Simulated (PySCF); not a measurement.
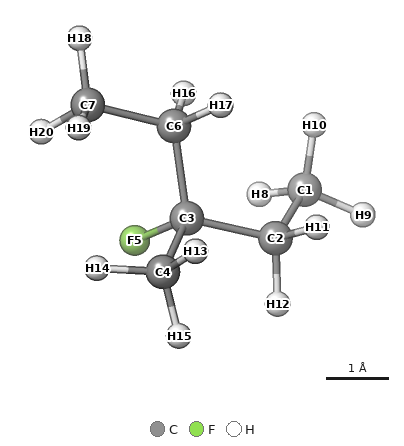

Figure 1. The input geometry (ball-and-stick view, seen at a tilt; atoms are numbered from 1 in the order of the input).

## Run report: C6H13F, geometry relaxation

C6H13F, computed with PBE0-D3(BJ)/def2-SVP geometry optimisation from a GFN2-xTB Hessian, gas phase (PySCF 2.14.0).

**The input**
```
{"job": {"kind": "geom", "xc": "PBE0", "basis": "def2-SVP", "d3": "d3bj", "grid": 1, "maxiter": 40}, "charge": 0, "multiplicity": 1}
C      2.012677     1.350728     0.066133
C      1.524027    -0.042983     0.446943
C      0.142800    -0.403413    -0.119645
C     -0.234338    -1.827279     0.281408
F      0.255726    -0.388836    -1.515083
C     -0.931616     0.622862     0.258256
C     -2.330162     0.251067    -0.224702
H      1.928534     1.494752    -1.008318
H      3.057169     1.463655     0.347016
H      1.440516     2.124320     0.571765
H      1.487000    -0.144780     1.532744
H      2.234731    -0.778636     0.063207
H     -0.473594    -1.864681     1.340203
H     -1.092240    -2.163406    -0.293639
H      0.594911    -2.501746     0.080790
H     -0.654251     1.576753    -0.192172
H     -0.928255     0.741985     1.343025
H     -3.007938     1.087124    -0.068894
H     -2.721679    -0.607469     0.314528
H     -2.309167     0.020661    -1.287189
```

The first line tells a small driver script what to run in PySCF; the rest is the geometry in Å.

Run on 1 CPU thread, shared host.

Launch command:
```bash
OMP_NUM_THREADS=1 python <driver script> task.json out
```

**What the program printed**
```
step      E/eV     max force
  0     -9134.91271   0.8249
  1     -9134.96295   0.2344
  2     -9134.96289   0.1084
  3     -9134.96633   0.0548
  4     -9134.96612   0.2126
  5     -9134.96761   0.0253
  6     -9134.96796   0.0136
```

**Trajectory as extended XYZ (Å, eV, eV/Å), 7 frames, from step=0 to step=6**
```
20
Properties=species:S:1:pos:R:3:forces:R:3 step=0 energy=-9134.91271
C     2.0127    1.3507    0.0661   -0.1660  -0.6220   0.2170
C     1.5240   -0.0430    0.4469   -0.3910   0.5050  -0.5210
C     0.1428   -0.4034   -0.1196    0.1410  -0.1080   0.2520
C    -0.2343   -1.8273    0.2814    0.1930   0.6730  -0.2900
F     0.2557   -0.3888   -1.5151   -0.0240   0.0280   0.0630
C    -0.9316    0.6229    0.2583   -0.1630  -0.6470  -0.4850
C    -2.3302    0.2511   -0.2247    0.5820   0.2440   0.2480
H     1.9285    1.4948   -1.0083   -0.0230   0.0980  -0.4260
H     3.0572    1.4637    0.3470    0.4120   0.1350   0.0970
H     1.4405    2.1243    0.5718   -0.1920   0.3870   0.1580
H     1.4870   -0.1448    1.5327    0.0260  -0.1240   0.3730
H     2.2347   -0.7786    0.0632    0.1540  -0.3130  -0.0370
H    -0.4736   -1.8647    1.3402   -0.1150  -0.0880   0.4660
H    -1.0922   -2.1634   -0.2936   -0.3590  -0.1560  -0.1790
H     0.5949   -2.5017    0.0808    0.3100  -0.2710  -0.0630
H    -0.6543    1.5768   -0.1922    0.1750   0.3130  -0.0290
H    -0.9283    0.7420    1.3430    0.0520   0.1280   0.3730
H    -3.0079    1.0871   -0.0689   -0.3420   0.2810   0.0410
H    -2.7217   -0.6075    0.3145   -0.2390  -0.3580   0.1680
H    -2.3092    0.0207   -1.2872   -0.0320  -0.1080  -0.4260
20
Properties=species:S:1:pos:R:3:forces:R:3 step=1 energy=-9134.96295
C     2.0209    1.3447    0.0328   -0.0200   0.1350  -0.0340
C     1.5102   -0.0208    0.4570    0.0750  -0.1270   0.0660
C     0.1368   -0.4078   -0.0897   -0.0080   0.0390  -0.0380
C    -0.2094   -1.8344    0.2907   -0.0500  -0.2040   0.1040
F     0.2349   -0.3773   -1.4877    0.0010  -0.0040   0.0110
C    -0.9524    0.5921    0.2939    0.0590   0.1820   0.0370
C    -2.3337    0.2739   -0.2555   -0.0870  -0.1200  -0.0160
H     1.9662    1.4537   -1.0628    0.0020  -0.0140   0.0770
H     3.0716    1.4792    0.3339   -0.0370  -0.0110  -0.0100
H     1.4449    2.1700    0.4861    0.0520  -0.0860  -0.0520
H     1.4784   -0.0993    1.5591   -0.0010   0.0040  -0.0720
H     2.2171   -0.7990    0.1139   -0.0580   0.0780   0.0350
H    -0.3586   -1.9269    1.3836    0.0310   0.0220  -0.2220
H    -1.1336   -2.1589   -0.2167    0.1400   0.0280   0.0770
H     0.6049   -2.5189   -0.0094   -0.1350   0.1190   0.0460
H    -0.6331    1.5826   -0.0817   -0.0610  -0.1520   0.0660
H    -0.9791    0.6726    1.3970   -0.0010  -0.0130  -0.0990
H    -3.0268    1.1117   -0.0830    0.0230  -0.0200   0.0010
H    -2.7782   -0.6205    0.2179    0.0650   0.1230  -0.0750
H    -2.2860    0.0941   -1.3428    0.0100   0.0220   0.0990
20
Properties=species:S:1:pos:R:3:forces:R:3 step=2 energy=-9134.96289
C     2.0191    1.3451    0.0344    0.0180   0.0380  -0.0090
C     1.5145   -0.0266    0.4482    0.0130  -0.0320   0.0360
C     0.1386   -0.4075   -0.0964   -0.0290   0.0130  -0.0240
C    -0.2177   -1.8319    0.2896    0.0090   0.0560  -0.0190
F     0.2361   -0.3803   -1.4940    0.0120  -0.0030  -0.0070
C    -0.9451    0.5978    0.2879    0.0200   0.0240   0.0240
C    -2.3315    0.2711   -0.2407   -0.0620  -0.0140  -0.0320
H     1.9578    1.4623   -1.0583    0.0020  -0.0050   0.0190
H     3.0709    1.4796    0.3302   -0.0250  -0.0080  -0.0050
H     1.4439    2.1618    0.4968    0.0050  -0.0120  -0.0100
H     1.4877   -0.1176    1.5480    0.0000   0.0050  -0.0200
H     2.2197   -0.7970    0.0933   -0.0110   0.0090   0.0040
H    -0.4664   -1.8968    1.3563   -0.0020  -0.0090   0.1080
H    -1.0793   -2.1865   -0.2882   -0.0670   0.0010  -0.0390
H     0.6242   -2.5055    0.0885    0.0760  -0.0600  -0.0340
H    -0.6349    1.5809   -0.0992    0.0010  -0.0040   0.0060
H    -0.9591    0.6883    1.3881   -0.0030  -0.0100  -0.0180
H    -3.0301    1.1002   -0.0454    0.0300  -0.0410  -0.0110
H    -2.7550   -0.6323    0.2269    0.0130   0.0380  -0.0230
H    -2.2985    0.1055   -1.3295   -0.0010   0.0130   0.0540
20
Properties=species:S:1:pos:R:3:forces:R:3 step=3 energy=-9134.96633
C     2.0204    1.3432    0.0239   -0.0160  -0.0300   0.0140
C     1.5109   -0.0225    0.4583   -0.0080   0.0360  -0.0360
C     0.1362   -0.4064   -0.0897    0.0110  -0.0140   0.0300
C    -0.2112   -1.8354    0.2910    0.0090   0.0510  -0.0180
F     0.2344   -0.3738   -1.4867   -0.0030   0.0000   0.0020
C    -0.9511    0.5934    0.3011   -0.0260  -0.0190  -0.0320
C    -2.3325    0.2756   -0.2527    0.0360   0.0000   0.0160
H     1.9641    1.4418   -1.0704    0.0010  -0.0020   0.0070
H     3.0699    1.4786    0.3230    0.0110   0.0060   0.0030
H     1.4443    2.1676    0.4706    0.0020  -0.0020  -0.0070
H     1.4772   -0.0947    1.5582    0.0010  -0.0020   0.0100
H     2.2163   -0.7986    0.1187    0.0060  -0.0040   0.0030
H    -0.4016   -1.9173    1.3705    0.0030  -0.0040   0.0340
H    -1.1060   -2.1727   -0.2473   -0.0360  -0.0120  -0.0120
H     0.6165   -2.5098    0.0311    0.0190  -0.0160  -0.0130
H    -0.6364    1.5834   -0.0648   -0.0030  -0.0100   0.0130
H    -0.9789    0.6616    1.4022   -0.0010   0.0000  -0.0130
H    -3.0282    1.1059   -0.0624   -0.0120   0.0020   0.0000
H    -2.7670   -0.6277    0.2025    0.0040   0.0120  -0.0150
H    -2.2824    0.1184   -1.3408    0.0020   0.0050   0.0170
20
Properties=species:S:1:pos:R:3:forces:R:3 step=4 energy=-9134.96612
C     2.0218    1.3397    0.0119   -0.0170  -0.0010  -0.0060
C     1.5066   -0.0167    0.4671   -0.0010   0.0190  -0.0120
C     0.1334   -0.4070   -0.0810    0.0130   0.0000   0.0180
C    -0.2036   -1.8388    0.2956   -0.0210  -0.1350   0.0550
F     0.2289   -0.3709   -1.4781   -0.0050   0.0030   0.0030
C    -0.9588    0.5861    0.3138   -0.0190  -0.0040  -0.0120
C    -2.3326    0.2834   -0.2675    0.0140  -0.0240  -0.0060
H     1.9837    1.4143   -1.0859    0.0020  -0.0010   0.0370
H     3.0664    1.4826    0.3263   -0.0060   0.0060  -0.0050
H     1.4371    2.1742    0.4302    0.0220  -0.0320  -0.0170
H     1.4660   -0.0688    1.5685    0.0010   0.0000  -0.0110
H     2.2136   -0.8005    0.1469   -0.0040   0.0090   0.0050
H    -0.3163   -1.9397    1.3917    0.0140   0.0080  -0.2120
H    -1.1426   -2.1591   -0.1869    0.1460   0.0200   0.0800
H     0.6042   -2.5153   -0.0387   -0.1490   0.1070   0.0660
H    -0.6375    1.5840   -0.0261   -0.0140  -0.0290   0.0170
H    -1.0025    0.6309    1.4160   -0.0020   0.0010  -0.0280
H    -3.0303    1.1097   -0.0653   -0.0020  -0.0100  -0.0040
H    -2.7759   -0.6320    0.1576    0.0270   0.0550  -0.0290
H    -2.2668    0.1546   -1.3597   -0.0010   0.0060   0.0610
20
Properties=species:S:1:pos:R:3:forces:R:3 step=5 energy=-9134.96761
C     2.0215    1.3408    0.0154   -0.0080  -0.0020   0.0010
C     1.5088   -0.0189    0.4619    0.0010   0.0050  -0.0060
C     0.1347   -0.4067   -0.0847    0.0010  -0.0010   0.0060
C    -0.2075   -1.8369    0.2935   -0.0010   0.0040  -0.0010
F     0.2303   -0.3715   -1.4820   -0.0010   0.0000   0.0030
C    -0.9554    0.5885    0.3095   -0.0050   0.0070  -0.0080
C    -2.3320    0.2806   -0.2596    0.0080  -0.0090   0.0050
H     1.9759    1.4254   -1.0806    0.0010  -0.0010   0.0110
H     3.0682    1.4816    0.3232    0.0000   0.0020   0.0000
H     1.4403    2.1711    0.4449    0.0070  -0.0100  -0.0070
H     1.4722   -0.0799    1.5627    0.0000   0.0000  -0.0020
H     2.2149   -0.7997    0.1332   -0.0010   0.0050   0.0030
H    -0.3691   -1.9268    1.3781    0.0050  -0.0010  -0.0050
H    -1.1177   -2.1694   -0.2237   -0.0010  -0.0010   0.0040
H     0.6126   -2.5112    0.0065   -0.0040   0.0030  -0.0030
H    -0.6369    1.5839   -0.0388   -0.0080  -0.0200   0.0100
H    -0.9921    0.6414    1.4112   -0.0010   0.0000  -0.0140
H    -3.0301    1.1069   -0.0599   -0.0010  -0.0030  -0.0010
H    -2.7703   -0.6311    0.1755    0.0090   0.0190  -0.0140
H    -2.2737    0.1425   -1.3499    0.0020   0.0050   0.0170
20
Properties=species:S:1:pos:R:3:forces:R:3 step=6 energy=-9134.96796
C     2.0214    1.3399    0.0129   -0.0020  -0.0040   0.0020
C     1.5080   -0.0179    0.4634   -0.0010   0.0040  -0.0030
C     0.1342   -0.4069   -0.0831    0.0020  -0.0010   0.0040
C    -0.2062   -1.8376    0.2943   -0.0020  -0.0040   0.0020
F     0.2291   -0.3708   -1.4804   -0.0010   0.0000   0.0010
C    -0.9566    0.5871    0.3121   -0.0050  -0.0010  -0.0040
C    -2.3315    0.2824   -0.2620    0.0070  -0.0010   0.0040
H     1.9785    1.4200   -1.0833    0.0010  -0.0010   0.0030
H     3.0672    1.4826    0.3227    0.0000   0.0010   0.0000
H     1.4389    2.1715    0.4372    0.0020  -0.0020  -0.0020
H     1.4702   -0.0751    1.5643    0.0000   0.0000   0.0000
H     2.2144   -0.7998    0.1384    0.0000   0.0010   0.0010
H    -0.3560   -1.9303    1.3806    0.0040  -0.0010  -0.0130
H    -1.1224   -2.1682   -0.2140    0.0070   0.0010   0.0070
H     0.6106   -2.5115   -0.0035   -0.0100   0.0070   0.0010
H    -0.6374    1.5836   -0.0309   -0.0020  -0.0050   0.0040
H    -0.9964    0.6355    1.4137   -0.0010   0.0000  -0.0040
H    -3.0304    1.1074   -0.0600   -0.0010   0.0000   0.0000
H    -2.7708   -0.6312    0.1665    0.0030   0.0050  -0.0060
H    -2.2701    0.1502   -1.3525    0.0010   0.0030   0.0050
```

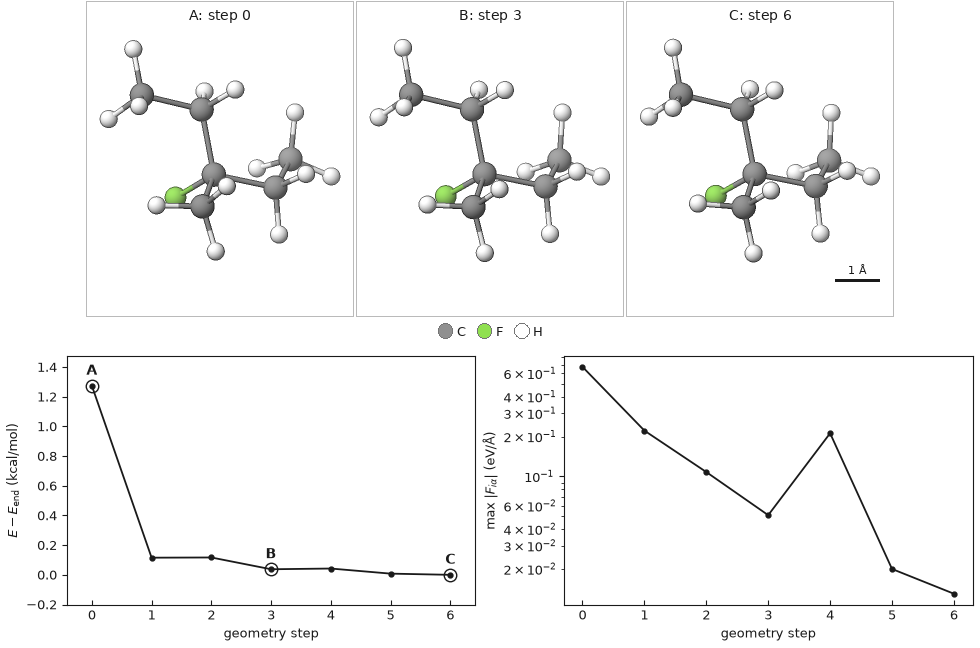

Figure 2. Frames of the relaxation (ball-and-stick view, seen at a tilt) above the curves, on which the letters mark them (steps are counted from 0).

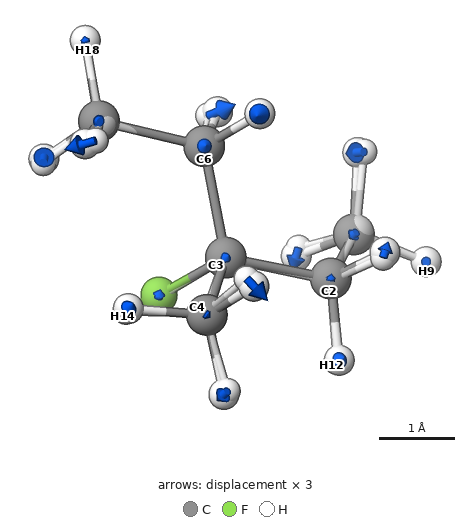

Figure 3. Start (faint) and end (solid) with the displacements as blue arrows, magnified 3 times (ball-and-stick view, seen at a tilt). The two geometries are laid on each other by the best rigid fit. After 6 geometry steps the energy has fallen by 1.27 kcal/mol. The largest force component goes from 0.67 to 0.013 eV/Å. The largest moves after the best rigid fit, 0.16 Å, are those of H16 and H19. By element the largest moves are H 0.16 Å, C 0.07 Å, F 0.05 Å. Among the contacts that change: C1–H10 1.087 → 1.100 Å, C2–C3 1.536 → 1.529 Å, C3–C6 1.533 → 1.528 Å, C1–C2 1.525 → 1.520 Å. (Atoms are counted from 1 in the order of the input.)

**Results in brief**

```json
{"quantity": "outcome", "value": "converged"}
{"quantity": "total energy", "value": "−335.703884 hartree"}
{"quantity": "wall time", "value": "2 min"}
{"quantity": "peak memory", "value": "0.67 GiB"}
```

Hardware: one thread of Arm Neoverse N1. The machine was shared with other jobs.
